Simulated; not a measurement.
# SiC (4H polytype, cell built by hand): band edges, effective masses and transport

Wanted: the gap, valleys, effective masses and constant-relaxation-time transport of SiC (4H polytype, cell built by hand).

Method: DFT r2SCAN, scalar-relativistic, plane waves, PAW; PAW set soft_1.

## 1. The structure

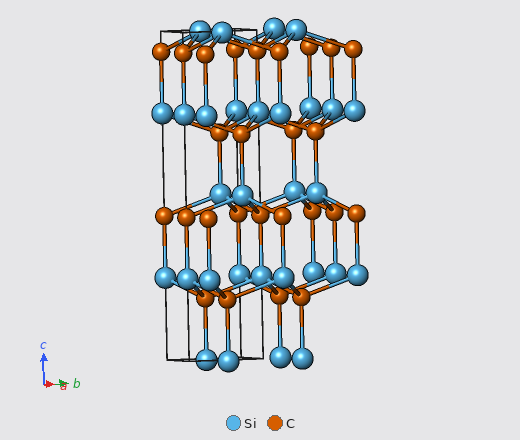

The starting structure, seen slightly off an axis (silicon blue, carbon orange). 2×2×1 cells are drawn. Some periodic images of atoms are drawn too.

## 2. A first look on a coarse mesh

A cheap first run: it tells metal from semiconductor and sets the mesh and the occupations of what follows.

File input.yaml:

```yaml
crystal:
  lattice:
    - [3.081, 0.0, 0.0]
    - [-1.5405, 2.668224, 0.0]
    - [0.0, 0.0, 10.062504]
  atoms:
    - { symbol: Si, position: [0.666667, 0.333333, 0.0] }
    - { symbol: Si, position: [0.0, 0.0, 0.25] }
    - { symbol: Si, position: [0.333333, 0.666667, 0.5] }
    - { symbol: Si, position: [0.0, 0.0, 0.75] }
    - { symbol: C, position: [0.666667, 0.333333, 0.1875] }
    - { symbol: C, position: [0.0, 0.0, 0.4375] }
    - { symbol: C, position: [0.333333, 0.666667, 0.6875] }
    - { symbol: C, position: [0.0, 0.0, 0.9375] }
kpoints:
  mp_grid: { grid: [6, 6, 2] }
hamiltonian:
  xc: r2scan
  pseudopotentials: { kind: paw, paw: { folder: soft_1 } }
scf:
  occupations: { method: gaussian, width: 0.1 }
output:
  forces: true
  stress: true
  eigenvalues: true
```

Run with:

```bash
$ dft run input.yaml --threads 4 --pin off --max-ram 10240MiB --backend cpu --events-out ev --progress --plain --runs-dir out
```

Numbers of over 12 decimals in the logs are rounded to 6 here.

Log:

```text
Warning: the atoms were moved onto the symmetric positions of the space group found under crystal.symmetry.tolerance 1.0e-5 (fractional; no operation is sought that the atoms, as they stand in a round, miss by more than twice it, and no atom is moved by as much as it), and the run uses the moved positions. Before a round's move an operation carried an atom to 3.08e-6 Å from where it should land, the largest such dist [...]
Engine: dft, x86_64-unknown-linux-gnu
Pseudopotentials: kind: paw
Pseudopotential: Si, paw, valence charge 4, recommended cutoff 500 eV (meta_gga), soft_1/Si.paw
Pseudopotential: C, paw, valence charge 4, recommended cutoff 500 eV (meta_gga), soft_1/C.paw
Functional definition: r2SCAN
  parameter k0 = 0.174
  parameter k1 = 0.065
  parameter a1 = 4.9479
  exchange = r2scan_x(k0 = k0, k1 = k1, a1 = a1)
  correlation = r2scan_c
Crystal: 8 atoms, lattice volume = 82.722 Å³
Basis set: ecut = 500 eV, 2137 PW (Γ), exchange–correlation on 96×96×300 points (64 copies of the dense FFT grid, shifted against one another)
Bands: 24, of which v1, the nominal top of the filled ones, is band 16 counted from 1 (15 counted from 0)
Symmetry: 12 space group operations
Space group: P63mc (ITA 186), of the structure as read, at distance tolerance 4.4e-5 Å
k-points: 14 of 72
Non-local potential: Si, projectors of the file, l = 0: 2, l = 1: 2, l = 2: 1
Non-local potential: C, projectors of the file, l = 0: 2, l = 1: 2, l = 2: 1
PAW form: soft (Blöchl's): semilocal exchange-correlation on the pseudo side does not see the compensation charge
PAW frozen core: Si, regenerated for the run's functional (the file was generated under x = pbe(κ = 0.804, μ = 0.219515), c = pbe(β = 0.066725))
PAW frozen core: C, regenerated for the run's functional (the file was generated under x = pbe(κ = 0.804, μ = 0.219515), c = pbe(β = 0.066725))
PAW one-centre angular grid: Si, 302 points (default); XC on 160 Gauss nodes
PAW one-centre angular grid: C, 302 points (default); XC on 219 of its mesh's 2255 points in the sphere
Initial density: superposition of atomic densities (chi_scale 0.1, normalization cell, long waves kept (reshape's long-wave potential 0.00 eV rms))
Initial wavefunctions: pseudopotential atomic-orbital guess
Functional: x = r2scan, c = r2scan; τ floored in thin density (d = 2e-4 eV/Å³)
SCF iter   1: F=—  HF=-3569.691494 eV  |F-HF|=—  |Δ(HF+E_count)|=         —  Δρ=1.34e-1  dr2=1.81e1  dr2_τ=2.07e0  ethr=3.10e-3  ⟨swp⟩=6.4  Hψ=1905  notcnv=0
preconditioner: auto → none  [insulator: Δε(μ)=4.030 eV  Ē_g=13.563 eV  σ=0.100 eV  W_gap=1.00  n_scr=6 (ndim 8)  ℏωp=23.1 eV  f_vac=0.000  D(μ)=0.00/eV (n_scr^D=0)  ε∞_Penn≈3.9]
SCF iter   2: F=—  HF=-3565.112192 eV  |F-HF|=—  |Δ(HF+E_count)|=    4.58e0  Δρ=4.36e-2  dr2=7.88e-1  dr2_τ=4.06e-1  ethr=3.10e-3  ⟨swp⟩=4.2  Hψ=966  notcnv=0  defer=44
SCF iter   3: F=—  HF=-3565.257258 eV  |F-HF|=—  |Δ(HF+E_count)|=   1.45e-1  Δρ=2.01e-2  dr2=1.73e-1  dr2_τ=5.40e-3  ethr=2.46e-3  ⟨swp⟩=2.9  Hψ=621  notcnv=0  defer=18
automatic band count: iteration 3 solves 22 bands in place of 24: the levels show a gap, and the empty bands left out lie too high to hold charge; the band table lists the bands solved (type scf.n_extra_bands for more)
SCF iter   4: F=—  HF=-3565.296749 eV  |F-HF|=—  |Δ(HF+E_count)|=   3.95e-2  Δρ=4.28e-3  dr2=8.49e-3  dr2_τ=2.31e-4  ethr=5.41e-4  ⟨swp⟩=2.3  Hψ=410  notcnv=0  defer=18
SCF iter   5: F=—  HF=-3565.299125 eV  |F-HF|=—  |Δ(HF+E_count)|=   2.38e-3  Δρ=6.58e-4  dr2=4.26e-4  dr2_τ=1.71e-5  ethr=2.65e-5  ⟨swp⟩=2.5  Hψ=502  notcnv=0  defer=18
SCF iter   6: F=—  HF=-3565.299152 eV  |F-HF|=—  |Δ(HF+E_count)|=   2.70e-5  Δρ=1.58e-4  dr2=9.46e-6  dr2_τ=2.63e-7  ethr=1.33e-6  ⟨swp⟩=2.1  Hψ=450  notcnv=0  defer=18
SCF iter   7: F=—  HF=-3565.299157 eV  |F-HF|=—  |Δ(HF+E_count)|=   4.56e-6  Δρ=2.22e-5  dr2=3.83e-7  dr2_τ=1.88e-8  ethr=2.96e-8  ⟨swp⟩=2.0  Hψ=531  notcnv=0  defer=18
SCF iter   8: F=-3565.299157 eV  HF=-3565.299157 eV  |F-HF|=7.17e-8  |Δ(HF+E_count)|=   6.96e-8  Δρ=8.65e-6  dr2=9.79e-8  dr2_τ=7.00e-9  ethr=3.13e-10  ⟨swp⟩=12.1  Hψ=1924  notcnv=0
SCF 1 converged in 8 iterations: F = -3565.299157 eV  dr2 = 9.79e-8
  greatest PAW one-centre occupation: 0.659 electrons in one spin orbital (limit 2), on the C atom at site 6 (counted from 0), in its partial waves of l = 0
SCF converged after 8 iterations
Free energy (F): -3565.299157 eV
Harris-Foulkes:  -3565.299157 eV  (|F-HF|=7.17e-8)
Internal energy: -3565.299157 eV  (E = F + TS)
E sigma→0 (E₀):  -3565.299157 eV
Fermi energy:    10.743900 eV
--- Per-component energies (eV) ---
  E_band       = 102.108033
  E_kinetic    = 535.282435
  E_local      = -381.814449  (includes V_loc(G=0)·N_el)
  E_nonlocal   = 175.764470
  E_hartree    = 129.924499
  E_xc         = -405.836868
  E_vxc        = -471.333478  (∫ρ·V_xc dr)
  E_paw        = -2479.702047  (= ΣΔE_a)
  E_vpaw       = -37.544058  (= ΣTr[D̂ρ^β])
  E_aug_tail   = 0.000059  (compensation charges beyond the density's cutoff)
  E_vtau       = 21.904022  (kinetic-family band-sum trace: ∫τ·v_τ [+ j·A + Jᵃ·Aᵃ] dr)
  E_ewald      = -1138.512428
  E_core_change = -0.404828  (= ΣΔE_core)
  E_smearing   = -0.000000  (= −TS)
  E_closure    = 0.000000  (closes the sum)
  Σ components = -3565.299157   (vs F -3565.299157, Δ=0.00e0)
--- Forces (eV/Å), atoms counted from 1 ---
  atom   1  Si    -0.00000000    -0.00000000    -0.05928398
  atom   2  Si     0.00000000     0.00000000    -0.08488291
  atom   3  Si     0.00000000     0.00000000    -0.05928398
  atom   4  Si     0.00000000    -0.00000000    -0.08488291
  atom   5  C      0.00000000    -0.00000000     0.18040930
  atom   6  C      0.00000000    -0.00000000    -0.03622057
  atom   7  C      0.00000000     0.00000000     0.18040930
  atom   8  C      0.00000000     0.00000000    -0.03622057
  max |Σ_I F_I| component: 4.37e-5 eV/Å
--- Stress (GPa, compression-positive) ---
       -0.667853       0.000000       0.000000
        0.000000      -0.667853       0.000000
       -0.000000       0.000000       0.928957
  P = ⅓ Tr σ = -0.1356 GPa (-1.356 kbar)
--- Band table (eV; the first three rows and the last of 14) ---
  k-point 0: bands = [... 12 lower, 8.8339, 9.3894, 9.4490, 9.4490, 15.0430, 15.6378, 16.3017, 16.3026, ... 2 higher]
  k-point 1: bands = [... 12 lower, 9.2298, 9.2298, 9.2298, 9.2298, 15.2579, 15.2579, 16.7466, 16.7466, ... 2 higher]
  k-point 2: bands = [... 12 lower, 8.1455, 8.2335, 9.0383, 9.1920, 14.6890, 15.4220, 15.6874, 16.8597, ... 2 higher]
  k-point 13: bands = [... 12 lower, 6.5897, 6.5897, 6.8869, 6.8869, 13.1135, 13.1135, 16.7214, 16.7214, ... 2 higher]
```

Run time: 10 s. Hardware: 4 threads of Intel Xeon at 2.50GHz (Skylake/Cascade Lake), shared host; peak memory 0.48 GiB.

A gap read on the k-mesh alone can miss the band edges.

This step gave:

* free energy: -3565.2992 eV
* pressure: -0.1356 GPa
* energy per atom: -445.6624 eV
* volume per atom: 10.34 Å³/atom
* VBM k: 0, 0, 0
* CBM k: 0, -0.5, 0
* gap on the ground-state mesh: 2.591 eV
* direct gap on the ground-state mesh: 3.764 eV

Force by atom:

```csv
atom,x (eV/Å),y (eV/Å),z (eV/Å),size
Si1,0.000,0.000,-0.059,0.059
Si2,0.000,0.000,-0.085,0.085
Si3,0.000,0.000,-0.059,0.059
Si4,0.000,0.000,-0.085,0.085
C5,0.000,0.000,0.180,0.180
C6,0.000,0.000,-0.036,0.036
C7,0.000,0.000,0.180,0.180
C8,0.000,0.000,-0.036,0.036
```

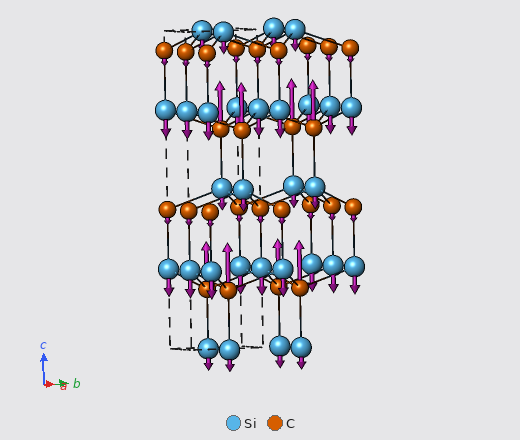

Force as arrows, the longest 0.180 eV/Å. 2×2×1 cells are drawn. Some periodic images of atoms are drawn too.

The cell starts near rest (-0.1 GPa), and the mesh shows a gap of 2.59 eV.

## 3. Relaxing the structure

Gaps and masses hang on the geometry, which is therefore relaxed at this level first.

Edit input.yaml of step 2 so:

```diff
@@ -15,3 +15,3 @@
 kpoints:
-  mp_grid: { grid: [6, 6, 2] }
+  mp_grid: { grid: [9, 9, 2] }
 hamiltonian:
@@ -20,3 +20,3 @@
 scf:
-  occupations: { method: gaussian, width: 0.1 }
+  occupations: { method: gaussian, width: 0.02 }
 output:
@@ -25 +25,10 @@
   eigenvalues: true
+  write_density: true
+  write_potential: true
+  elf: true
+  volumetric_format: npy
+relax:
+  adjacent_minimum: "off"
+  f_tol: 0.005
+  max_steps: 80
+  cell: { stress_tol: 0.05 }
```

Log:

```text
[...]
Crystal: 8 atoms, lattice volume = 82.722 Å³
Basis set: ecut = 500 eV, 2137 PW (Γ), exchange–correlation on 96×96×300 points (64 copies of the dense FFT grid, shifted against one another)
Bands: 24, of which v1, the nominal top of the filled ones, is band 16 counted from 1 (15 counted from 0)
Symmetry: 12 space group operations
[...]
k-points: 24 of 162
[...]
SCF iter   1: F=—  HF=-3569.699665 eV  |F-HF|=—  |Δ(HF+E_count)|=         —  Δρ=1.33e-1  dr2=1.81e1  dr2_τ=2.07e0  ethr=3.10e-3  ⟨swp⟩=6.5  Hψ=3280  notcnv=0
[...]
SCF iter   8: F=-3565.318190 eV  HF=-3565.318190 eV  |F-HF|=5.58e-8  |Δ(HF+E_count)|=   9.58e-9  Δρ=8.24e-6  dr2=8.39e-8  dr2_τ=6.38e-9  ethr=3.13e-10  ⟨swp⟩=18.7  Hψ=5374  notcnv=0
SCF 1 converged in 8 iterations: F = -3565.318190 eV  dr2 = 8.39e-8
[...]
relax step   1: F+E_penalty+E_count = -3565.31819017 eV  Δ(F+E_penalty+E_count) = +0.000e0 eV  max|allowed force component| = 1.755e-1 eV/Å  Δτ_max = 0.0000 Å  P = -0.142 GPa  Ω = 82.722 Å³  (8 SCF iters, dr2 threshold 1.00e-7 eV, accepted)
Crystal: 8 atoms, lattice volume = 82.693 Å³
[...]
iter 1 solved again at ethr=8.70e-7 eV; its pass at ethr=3.10e-3 eV (dr2=2.78e-4 eV) is discarded
[...]
SCF iter   5: F=-3565.319471 eV  HF=-3565.319471 eV  |F-HF|=1.86e-9  |Δ(HF+E_count)|=   1.17e-7  Δρ=9.48e-6  dr2=4.70e-8  dr2_τ=3.57e-9  ethr=2.50e-9  ⟨swp⟩=11.2  Hψ=4306  notcnv=0
SCF 2 converged in 5 iterations: F = -3565.319471 eV  dr2 = 4.70e-8
relax step   2: F+E_penalty+E_count = -3565.31947061 eV  Δ(F+E_penalty+E_count) = -1.280e-3 eV  max|allowed force component| = 9.975e-2 eV/Å  Δτ_max = 0.0028 Å  P = -0.062 GPa  Ω = 82.693 Å³  energy of the carried Pulay correction = +7.902e-6 eV  (5 SCF iters, dr2 threshold 8.00e-7 eV, accepted)
Crystal: 8 atoms, lattice volume = 82.673 Å³
[...]
SCF iter   4: F=-3565.319899 eV  HF=-3565.319899 eV  |F-HF|=8.53e-9  |Δ(HF+E_count)|=   1.38e-7  Δρ=1.65e-5  dr2=1.40e-7  dr2_τ=8.21e-9  ethr=1.94e-9  ⟨swp⟩=11.8  Hψ=4520  notcnv=0
SCF 3 converged in 4 iterations: F = -3565.319899 eV  dr2 = 1.40e-7
relax step   3: F+E_penalty+E_count = -3565.31989944 eV  Δ(F+E_penalty+E_count) = -4.288e-4 eV  max|allowed force component| = 4.167e-2 eV/Å  Δτ_max = 0.0020 Å  P = -0.006 GPa  Ω = 82.673 Å³  energy of the carried Pulay correction = +1.339e-5 eV  (4 SCF iters, dr2 threshold 6.22e-7 eV, accepted)
[...]
relax step   4: F+E_penalty+E_count = -3565.32001803 eV  Δ(F+E_penalty+E_count) = -1.186e-4 eV  max|allowed force component| = 7.090e-3 eV/Å  Δτ_max = 0.0010 Å  P = +0.006 GPa  Ω = 82.669 Å³  energy of the carried Pulay correction = +1.445e-5 eV  (4 SCF iters, dr2 threshold 1.08e-7 eV, accepted)
[...]
relax step   5: F+E_penalty+E_count = -3565.32001965 eV  Δ(F+E_penalty+E_count) = -1.619e-6 eV  max|allowed force component| = 1.527e-4 eV/Å  Δτ_max = 0.0002 Å  P = +0.000 GPa  Ω = 82.671 Å³  energy of the carried Pulay correction = +1.390e-5 eV  (4 SCF iters, dr2 threshold 3.14e-9 eV, accepted)
[...]
SCF iter   1: F=—  HF=-3565.320017 eV  |F-HF|=—  |Δ(HF+E_count)|=         —  Δρ=3.14e-6  dr2=2.72e-9  dr2_τ=1.37e-9  ethr=7.42e-8  ⟨swp⟩=4.1  Hψ=5439  notcnv=0
eigensolver tolerance schedule: the retry pair's looser diagonalisation over-reported the residual by 8724.02 of it (diagonalisation noise at 0.26 of the residual, at the tolerance the schedule requests for it); recorded, not acted on — ethr = c·dr2/N_el stays at c = 1.0e-1
SCF iter   2: F=—  HF=-3565.320018 eV  |F-HF|=—  |Δ(HF+E_count)|=   3.85e-7  Δρ=1.64e-6  dr2=7.55e-10  dr2_τ=1.02e-10  ethr=8.50e-12  ⟨swp⟩=3.2  Hψ=1281  notcnv=0
[...]
SCF iter   4: F=-3565.320018 eV  HF=-3565.320018 eV  |F-HF|=1.82e-12  |Δ(HF+E_count)|=  4.11e-10  Δρ=8.53e-8  dr2=5.78e-12  dr2_τ=4.19e-13  ethr=1.00e-12  ⟨swp⟩=7.4  Hψ=2837  notcnv=0
SCF 6 converged in 4 iterations: F = -3565.320018 eV  dr2 = 5.78e-12
relax step   6: F+E_penalty+E_count = -3565.32001781 eV  Δ(F+E_penalty+E_count) = +1.836e-6 eV  max|allowed force component| = 1.439e-4 eV/Å  Δτ_max = 0.0000 Å  P = +0.000 GPa  Ω = 82.671 Å³  stress off target by 5.51e-4 GPa  SCF on the basis re-selected at this cell (its energy is not comparable with the rows above)  (4 SCF iters)
basis re-selected at this cell: Δ(F+E_penalty+E_count) = +1.836e-6 eV, ΔP = +0.000 GPa vs the last step (what re-selecting the basis moved, of the pressure what is left beyond the Pulay correction that the steps carried, after the strain that the cell walked since its last selection, with what the two solves' SCF thresholds leave and, on support functions, any second-order correction that the steps lacked; it is no m [...]
SCF converged after 4 iterations
Free energy (F): -3565.320018 eV
[...]
Internal energy: -3565.320018 eV  (E = F + TS)
E sigma→0 (E₀):  -3565.320018 eV
Fermi energy:    10.807019 eV
[...]
--- Forces (eV/Å), atoms counted from 1 ---
  atom   1  Si    -0.00000000    -0.00000000    -0.00008745
  atom   2  Si    -0.00000000     0.00000000    -0.00004146
  atom   3  Si    -0.00000000     0.00000000    -0.00008745
  atom   4  Si    -0.00000000    -0.00000000    -0.00004146
  atom   5  C      0.00000000    -0.00000000     0.00015163
  atom   6  C     -0.00000000    -0.00000000     0.00000835
  atom   7  C      0.00000000     0.00000000     0.00015163
  atom   8  C      0.00000000     0.00000000     0.00000835
  max |Σ_I F_I| component: 6.22e-5 eV/Å
--- Stress (GPa, compression-positive) ---
        0.000055      -0.000000      -0.000000
        0.000000       0.000055      -0.000000
       -0.000000      -0.000000       0.000551
  P = ⅓ Tr σ = 0.0002 GPa (0.002 kbar)
--- Band table (eV; the first three rows and the last of 24) ---
  k-point 0: bands = [... 12 lower, 8.8365, 9.3982, 9.4499, 9.4499, 15.0934, 15.6852, 16.2937, 16.3387, ... 4 higher]
  k-point 1: bands = [... 12 lower, 9.2334, 9.2334, 9.2334, 9.2334, 15.3074, 15.3074, 16.7886, 16.7886, ... 4 higher]
  k-point 2: bands = [... 12 lower, 8.5317, 8.6464, 9.2472, 9.3451, 15.3522, 16.0154, 16.0649, 16.6477, ... 4 higher]
  k-point 23: bands = [... 12 lower, 6.5902, 6.5902, 6.8916, 6.8916, 13.1160, 13.1160, 16.7030, 16.7030, ... 4 higher]
--- Relaxed structure (5 steps of the walk, 5 accepted, 1 SCFs on fresh bases) ---
  F+E_penalty+E_count = -3565.32001781 eV   max|allowed force component| = 1.439e-4 eV/Å   (the final SCF, on the basis selected at the relaxed cell)
  cell:  # Å, volume = 82.6709 Å³
    - [3.077777, 0.0, 0]
    - [-1.538888, 2.665433, 0]
    - [0, 0, 10.077379]
  atoms:
    - { symbol: Si, position: [0.666667, 0.333333, -9.175560901987475e-5] }
    - { symbol: Si, position: [0, 0, 0.249860] }
    - { symbol: Si, position: [0.333333, 0.666667, 0.499908] }
    - { symbol: Si, position: [0, 0, 0.749860] }
    - { symbol: C, position: [0.666667, 0.333333, 0.187949] }
    - { symbol: C, position: [0, 0, 0.437283] }
    - { symbol: C, position: [0.333333, 0.666667, 0.687949] }
    - { symbol: C, position: [0, 0, 0.937283] }
```

The job ended after 59 s (4 threads; peak memory 0.52 GiB; 2 min of CPU time).

The steps of the relaxation:

```csv
step,energy less that of the first step (eV),largest force component (eV/Å),pressure (GPa),volume (Å³)
1,0.0000,0.1755,-0.14,82.72
2,-0.0013,0.0997,-0.06,82.69
3,-0.0017,0.0417,-0.01,82.67
4,-0.0018,0.0071,0.01,82.67
5,-0.0018,0.0002,0.00,82.67
6*,-0.0018,0.0001,0.00,82.67
```

Relaxation steps marked * repeat the geometry before them on a plane-wave basis chosen anew for their cell, so energy and pressure can jump there.

The run keeps the 12 symmetry operations that it works with, so distortions that break them were not tested.

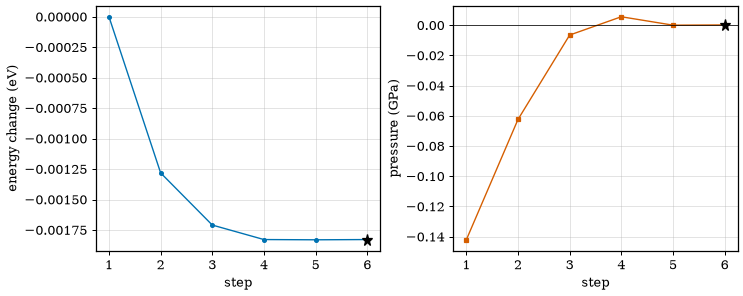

Energy and pressure along the relaxation. Stars mark steps on a basis chosen anew.

```csv
"conventional cell, symmetrised",before,after,change
a (Å),3.081,3.078,-0.1 %
b (Å),3.081,3.078,-0.1 %
c (Å),10.063,10.077,+0.1 %
volume (Å³/atom),10.34,10.33,-0.1 %
```

Numbers from this step:

```yaml
free_energy: -3565.3200 eV
pressure: 2.20e-4 GPa
energy_per_atom: -445.6650 eV
volume_per_atom: 10.33 Å³/atom
cbm_k: 0, 0.4444, 0
gap_on_the_ground_state_mesh: 2.714 eV
direct_gap_on_the_ground_state_mesh: 3.861 eV
```

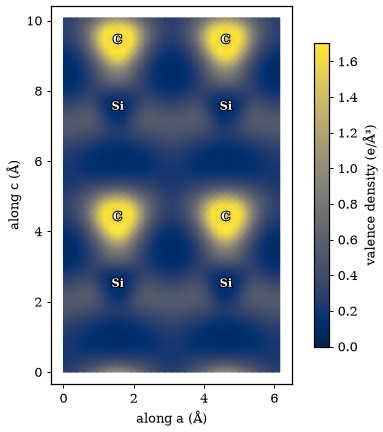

Valence density in the ac plane at fractional y = 0.000, with atoms of Si and C within 0.2 Å of it. It is the smooth field of the valence electrons, not physical close to the nuclei. The map starts off the cell's origin, so that atoms lie inside it.

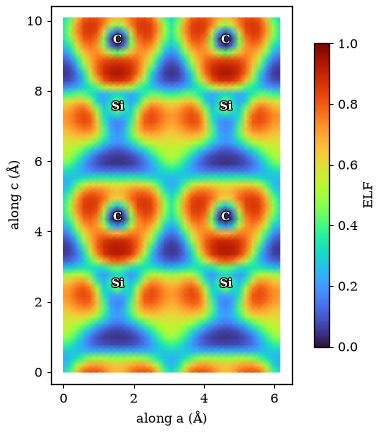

ELF in the ac plane at fractional y = 0.000, with atoms of Si and C within 0.2 Å of it. It is the smooth field of the valence electrons, not physical close to the nuclei. The map starts off the cell's origin, so that atoms lie inside it.

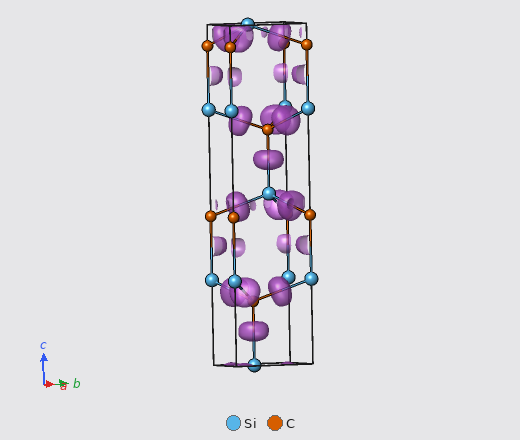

Surface of ELF = 0.85.

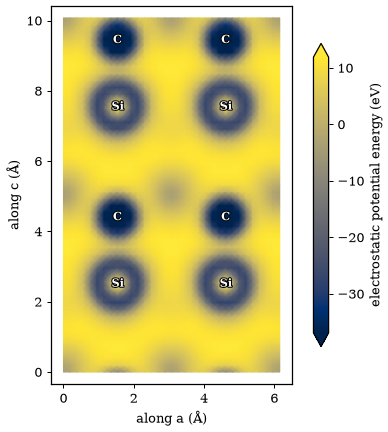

Electrostatic potential energy in the ac plane at fractional y = 0.000, with atoms of Si and C within 0.2 Å of it. With pseudopotentials it is smooth inside the atoms' cores, unlike the true potential. The map starts off the cell's origin, so that atoms lie inside it.

The cell shrank by 0.1 % in volume.

[end of part 1 of 3]

[Launcher and loader lines and one remark on files are left out of these logs.]

[Logs are printed without paths, hosts, clocks, repeated set-up lines and the standing remarks that a program may print on its own settings, such as how far it seeks lower states.]

[Hosts, paths, dates, database ids (printed as entryN), source tags and the programs' standing remarks are cut or masked in the printed files.]
